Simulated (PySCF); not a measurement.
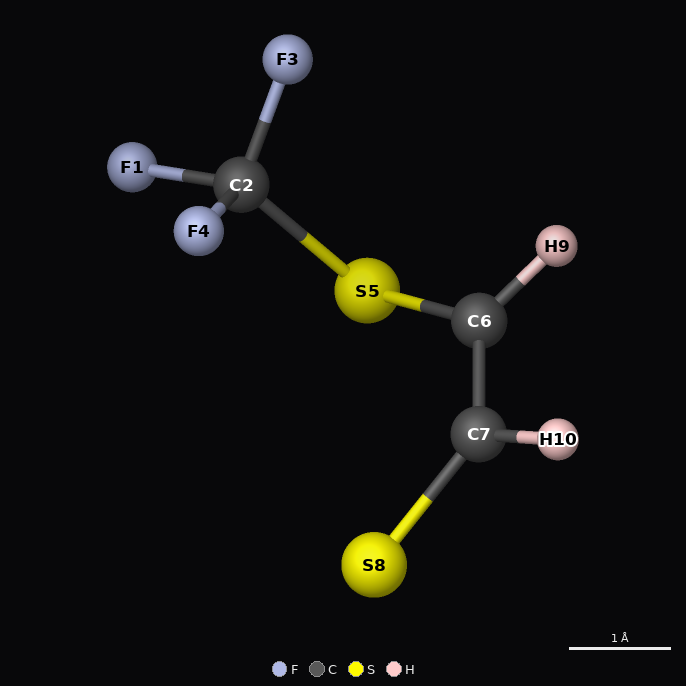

Numbered structure. Charge −1, singlet. Geometry: an end point of a reaction path computed with GFN2-xTB.

Which atoms are bonded, and how long are the bonds?

| bond | length (Å) | order |
| --- | --- | --- |
| F1–C2 | 1.345 | single |
| C2–F3 | 1.356 | single |
| C2–F4 | 1.333 | single |
| C2–S5 | 1.842 | single |
| S5–C6 | 1.742 | single |
| C6–C7 | 1.360 | double |
| C6–H9 | 1.081 | single |
| C7–S8 | 1.671 | single |
| C7–H10 | 1.092 | single |

Run time: the PBE0/pcSseg-1 NMR shielding run behind this (10 atoms in its input) took 15 s on one thread of Intel Xeon Platinum 8488C, with a peak memory of 0.75 GiB. The host was shared, so the time is rough.
